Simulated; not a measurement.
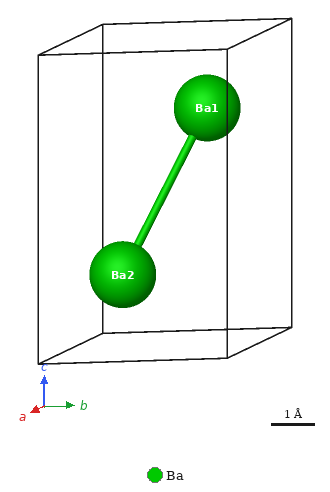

Figure 1. The structure as given in the input (ball-and-stick view of the cell of the calculation, seen slightly off an axis; atoms are numbered from 1 in the order of the input).

**Ba: a changed input and its effect**

System: Ba (2 atoms in the cell).
Method of run A: DFT PBE, scalar-relativistic, plane waves, PAW, no spin polarisation.

The structure was built on a prototype by a generator; it need not be a known phase. Text and figures count atoms from 1; the logs count them from 0 in places.

### Input, run A
```yaml
crystal:
  lattice:
    - [4.4720009691, 0.0, 0.0]
    - [-2.2360004845, 3.872866445, 0.0]
    - [0.0, 0.0, 7.3042682495]
  atoms:
    - { symbol: Ba, position: [0.3333333333, 0.6666666667, 0.75] }
    - { symbol: Ba, position: [0.6666666667, 0.3333333333, 0.25] }
basis:
  ecutwfc: 600
  ecutrho_ratio: 5
kpoints:
  mp_grid: { grid: [6, 6, 4] }
hamiltonian:
  xc: pbe
scf:
  occupations: { method: gaussian, width: 0.05 }
output:
  forces: true
  stress: true
  eigenvalues: true
relax:
  f_tol: 0.03
  max_steps: 60
  cell: { stress_tol: 0.3 }
```

Hardware: 2 threads of an Arm (aarch64) CPU, shared host.

### Output, shortened to warnings, some set-up lines, iterations and results (run A)
```
Basis set: ecut = 600 eV, 4247 PW (Γ), exchange–correlation on 80×80×144 points (8 copies of the dense FFT grid, shifted against one another)
Symmetry: 24 space group operations
k-points: 21 of 144
Initial density: superposition of atomic densities (neutral atoms: chi_scale 0, normalization atom), corrected by the library's trained network
[...]
SCF iter   1: F=—  HF=-11899.050850 eV  |F-HF|=—  |Δ(HF+E_count)|=         —  Δρ=2.37e-3  dr2=1.92e-2  ethr=1.77e-3  ⟨swp⟩=7.3  Hψ=2077  notcnv=0
SCF iter   2: F=—  HF=-11899.049509 eV  |F-HF|=—  |Δ(HF+E_count)|=   1.34e-3  Δρ=1.72e-3  dr2=1.07e-2  ethr=9.60e-5  ⟨swp⟩=1.1  Hψ=465  notcnv=0
SCF iter   3: F=—  HF=-11899.047890 eV  |F-HF|=—  |Δ(HF+E_count)|=   1.62e-3  Δρ=4.66e-4  dr2=8.31e-4  ethr=5.36e-5  ⟨swp⟩=1.0  Hψ=294  notcnv=0
SCF iter   4: F=—  HF=-11899.047785 eV  |F-HF|=—  |Δ(HF+E_count)|=   1.05e-4  Δρ=1.13e-4  dr2=7.83e-6  ethr=4.16e-6  ⟨swp⟩=2.0  Hψ=327  notcnv=0
SCF iter   5: F=—  HF=-11899.047819 eV  |F-HF|=—  |Δ(HF+E_count)|=   3.33e-5  Δρ=2.07e-5  dr2=7.15e-7  ethr=3.92e-8  ⟨swp⟩=2.1  Hψ=463  notcnv=0
SCF iter   6: F=-11899.047819 eV  HF=-11899.047819 eV  |F-HF|=2.24e-10  |Δ(HF+E_count)|=   3.38e-7  Δρ=4.51e-6  dr2=5.15e-8  ethr=5.00e-10  ⟨swp⟩=6.8  Hψ=1612  notcnv=0
SCF 1 converged in 6 iterations: F = -11899.047819 eV  dr2 = 5.15e-8
relax step   1: F+E_penalty+E_count = -11899.04781897 eV  Δ(F+E_penalty+E_count) = +0.000e0 eV  max|allowed force component| = 1.099e-17 eV/Å  Δτ_max = 0.0000 Å  P = -0.009 …
SCF iter   1: F=—  HF=-11899.047795 eV  |F-HF|=—  |Δ(HF+E_count)|=         —  Δρ=4.51e-6  dr2=5.11e-8  ethr=2.20e-8  ⟨swp⟩=3.8  Hψ=3085  notcnv=0
SCF iter   2: F=—  HF=-11899.047819 eV  |F-HF|=—  |Δ(HF+E_count)|=   2.41e-5  Δρ=3.11e-6  dr2=2.77e-8  ethr=2.55e-10  ⟨swp⟩=2.2  Hψ=409  notcnv=0
SCF iter   3: F=-11899.047819 eV  HF=-11899.047819 eV  |F-HF|=1.04e-10  |Δ(HF+E_count)|=  8.06e-10  Δρ=5.25e-7  dr2=2.48e-10  ethr=3.60e-12  ⟨swp⟩=4.5  Hψ=1438  notcnv=0
SCF 2 converged in 3 iterations: F = -11899.047819 eV  dr2 = 2.48e-10
relax step   2: F+E_penalty+E_count = -11899.04781897 eV  Δ(F+E_penalty+E_count) = -3.543e-9 eV  max|allowed force component| = 9.252e-18 eV/Å  Δτ_max = 0.0000 Å  P = -0.009 …
basis re-selected at this cell: Δ(F+E_penalty+E_count) = -3.543e-9 eV, ΔP = -0.000 GPa vs the last step (what re-selecting the basis moved, of the pressure what is left beyond the Pulay correction that the steps carried, after the strain that the cell walked since its last selection, with what the …
SCF converged after 3 iterations
Free energy (F): -11899.047819 eV
Harris-Foulkes:  -11899.047819 eV  (|F-HF|=1.04e-10)
Internal energy: -11899.044195 eV  (E = F + TS)
E sigma→0 (E₀):  -11899.046007 eV
Entropy (-TS):   -0.003624 eV (-1.812 meV/atom)
Fermi energy:    5.858361 eV
--- Per-component energies (eV) ---
  E_band       = -170.270515
  E_kinetic    = 332.786663
  E_local      = -756.616114  (includes V_loc(G=0)·N_el)
  E_nonlocal   = 114.217927
  E_hartree    = 238.985704
  E_xc         = -332.963931
  E_vxc        = -267.088909  (∫ρ·V_xc dr)
  E_paw        = -10451.662679  (= ΣΔE_a)
  E_vpaw       = -71.541383  (= ΣTr[D̂ρ^β])
  E_aug_tail   = -0.000000  (compensation charges beyond the density's cutoff)
  E_ewald      = -1043.791766
  E_smearing   = -0.003624  (= −TS)
  E_closure    = 0.000000  (closes the sum)
  Σ components = -11899.047819   (vs F -11899.047819, Δ=0.00e0)
--- Forces (eV/Å), atoms counted from 1 ---
  atom   1  Ba    -0.00000000    -0.00000000    -0.00000000
  atom   2  Ba     0.00000000     0.00000000     0.00000000
  max |Σ_I F_I| component: 2.31e-18 eV/Å
--- Stress (GPa, compression-positive) ---
       -0.078442       0.000000       0.000000
        0.000000      -0.078442      -0.000000
        0.000000      -0.000000       0.130837
  P = ⅓ Tr σ = -0.0087 GPa (-0.087 kbar)
--- Relaxed structure (1 steps of the walk, 1 accepted, 1 SCFs on fresh bases) ---
  F+E_penalty+E_count = -11899.04781897 eV   max|allowed force component| = 9.252e-18 eV/Å   (the final SCF, on the basis selected at the relaxed cell)
  cell:  # Å, volume = 126.5060 Å³
    - [4.472000969106219, -2.8867596739056636e-11, 0.0]
    - [-2.2360004845281094, 3.872866445009048, 0.0]
    - [0.0, 0.0, 7.3042682495]
  atoms:
    - { symbol: Ba, position: [0.33333333333333337, 0.6666666666666666, 0.75] }
    - { symbol: Ba, position: [0.6666666666666665, 0.3333333333333333, 0.25] }
```

The input of run B differs as follows (lines with − go, lines with + come):
```diff
-  mp_grid: { grid: [6, 6, 4] }
+  mp_grid: { grid: [12, 12, 6] }
-  xc: pbe
+  xc: r2scan
-  f_tol: 0.03
-  max_steps: 60
-  cell: { stress_tol: 0.3 }
+  f_tol: 0.02
+  max_steps: 40
+  cell: { stress_tol: 0.2, fix: [volume] }
```

Predict how the results change.

The total energies belong to different methods, so their difference says nothing on which is more stable or more accurate. The pressure goes from −0.01 to 0.35 GPa. The functional changes from PBE to r2SCAN. The SCF takes 11 iterations over all geometry steps against 9. The irreducible k-points go from 21 to 76.

### Output, shortened to warnings, some set-up lines, iterations and results (run B)
```
Basis set: ecut = 600 eV, 4247 PW (Γ), exchange–correlation on 160×160×288 points (64 copies of the dense FFT grid, shifted against one another)
Symmetry: 24 space group operations
k-points: 76 of 864
Initial density: superposition of atomic densities (neutral atoms: chi_scale 0, normalization atom), corrected by the library's trained network
[...]
SCF iter   1: F=—  HF=-11928.752136 eV  |F-HF|=—  |Δ(HF+E_count)|=         —  Δρ=3.74e-3  dr2=4.24e-2  dr2_τ=2.15e-3  ethr=1.77e-3  ⟨swp⟩=7.4  Hψ=7550  notcnv=0
SCF iter   2: F=—  HF=-11928.851659 eV  |F-HF|=—  |Δ(HF+E_count)|=   9.95e-2  Δρ=2.71e-3  dr2=2.46e-2  dr2_τ=2.94e-4  ethr=2.12e-4  ⟨swp⟩=2.0  Hψ=2501  notcnv=0
SCF iter   3: F=—  HF=-11928.849343 eV  |F-HF|=—  |Δ(HF+E_count)|=   2.32e-3  Δρ=6.37e-4  dr2=1.45e-3  dr2_τ=5.49e-5  ethr=1.23e-4  ⟨swp⟩=3.0  Hψ=2009  notcnv=0
SCF iter   4: F=—  HF=-11928.849831 eV  |F-HF|=—  |Δ(HF+E_count)|=   4.88e-4  Δρ=2.14e-4  dr2=1.60e-4  dr2_τ=2.91e-6  ethr=7.27e-6  ⟨swp⟩=3.0  Hψ=1861  notcnv=0
SCF iter   5: F=—  HF=-11928.849820 eV  |F-HF|=—  |Δ(HF+E_count)|=   1.10e-5  Δρ=6.35e-5  dr2=1.04e-5  dr2_τ=1.81e-7  ethr=7.99e-7  ⟨swp⟩=3.0  Hψ=1687  notcnv=0
[... 5 lines ...]
SCF iter   2: F=—  HF=-11928.849848 eV  |F-HF|=—  |Δ(HF+E_count)|=   2.30e-5  Δρ=3.44e-6  dr2=3.26e-8  dr2_τ=1.42e-10  ethr=3.48e-10  ⟨swp⟩=2.8  Hψ=1680  notcnv=0
SCF iter   3: F=—  HF=-11928.849848 eV  |F-HF|=—  |Δ(HF+E_count)|=   1.19e-8  Δρ=8.28e-7  dr2=2.38e-9  dr2_τ=4.66e-11  ethr=1.63e-10  ⟨swp⟩=3.0  Hψ=1673  notcnv=0
SCF iter   4: F=-11928.849848 eV  HF=-11928.849848 eV  |F-HF|=9.82e-11  |Δ(HF+E_count)|=  4.40e-10  Δρ=2.84e-7  dr2=2.03e-10  dr2_τ=6.99e-12  ethr=1.60e-12  ⟨swp⟩=3.7  …
SCF 2 converged in 4 iterations: F = -11928.849848 eV  dr2 = 2.03e-10
relax step   2: F+E_penalty+E_count = -11928.84984767 eV  Δ(F+E_penalty+E_count) = -1.020e-8 eV  max|allowed force component| = 1.677e-17 eV/Å  Δτ_max = 0.0000 Å  P = +0.353 …
basis re-selected at this cell: Δ(F+E_penalty+E_count) = -1.020e-8 eV, ΔP = +0.000 GPa vs the last step (what re-selecting the basis moved, of the pressure what is left beyond the Pulay correction that the steps carried, after the strain that the cell walked since its last selection, with what the …
SCF converged after 4 iterations
Free energy (F): -11928.849848 eV
Harris-Foulkes:  -11928.849848 eV  (|F-HF|=9.82e-11)
Internal energy: -11928.846576 eV  (E = F + TS)
E sigma→0 (E₀):  -11928.848212 eV
Entropy (-TS):   -0.003272 eV (-1.636 meV/atom)
Fermi energy:    5.904531 eV
--- Per-component energies (eV) ---
  E_band       = -180.454658
  E_kinetic    = 332.722133
  E_local      = -753.660937  (includes V_loc(G=0)·N_el)
  E_nonlocal   = 111.752815
  E_hartree    = 237.248847
  E_xc         = -310.040743
  E_vxc        = -289.504112  (∫ρ·V_xc dr)
  E_paw        = -10503.217756  (= ΣΔE_a)
  E_vpaw       = -70.652473  (= ΣTr[D̂ρ^β])
  E_aug_tail   = -0.000000  (compensation charges beyond the density's cutoff)
  E_vtau       = 14.390258  (kinetic-family band-sum trace: ∫τ·v_τ [+ j·A + Jᵃ·Aᵃ] dr)
  E_ewald      = -1043.791766
  E_core_change = 0.140832  (= ΣΔE_core)
  E_smearing   = -0.003272  (= −TS)
  E_closure    = 0.000000  (closes the sum)
  Σ components = -11928.849848   (vs F -11928.849848, Δ=0.00e0)
--- Forces (eV/Å), atoms counted from 1 ---
  atom   1  Ba    -0.00000000    -0.00000000    -0.00000000
  atom   2  Ba     0.00000000     0.00000000     0.00000000
  max |Σ_I F_I| component: 5.78e-18 eV/Å
--- Stress (GPa, compression-positive) ---
        0.260309       0.000000       0.000000
       -0.000000       0.260309       0.000000
        0.000000       0.000000       0.538088
  P = ⅓ Tr σ = 0.3529 GPa (3.529 kbar)
--- Relaxed structure (1 steps of the walk, 1 accepted, 1 SCFs on fresh bases) ---
  F+E_penalty+E_count = -11928.84984767 eV   max|allowed force component| = 1.677e-17 eV/Å   (the final SCF, on the basis selected at the relaxed cell)
  cell:  # Å, volume = 126.5060 Å³
    - [4.472000969106219, -2.8867596739056636e-11, 0.0]
    - [-2.2360004845281094, 3.872866445009048, 0.0]
    - [0.0, 0.0, 7.3042682495]
  atoms:
    - { symbol: Ba, position: [0.33333333333333337, 0.6666666666666666, 0.75] }
    - { symbol: Ba, position: [0.6666666666666665, 0.3333333333333333, 0.25] }
```

### The two runs side by side

| quantity | run A | run B |
| --- | --- | --- |
| outcome | converged | converged |
| free energy per atom (eV) | −5949.5239 | −5964.4249 |
| energy per atom, smearing taken to zero (eV) | −5949.5230 | −5964.4241 |
| gap on the mesh (eV) | 0.00 | 0.00 |
| pressure (GPa) | −0.01 | 0.35 |
| largest force (eV/Å) | 0.000 | 0.000 |
| SCF iterations | 9 | 11 |
| irreducible k-points | 21 | 76 |
| wall time (shared host) | 4 s | 24 s |
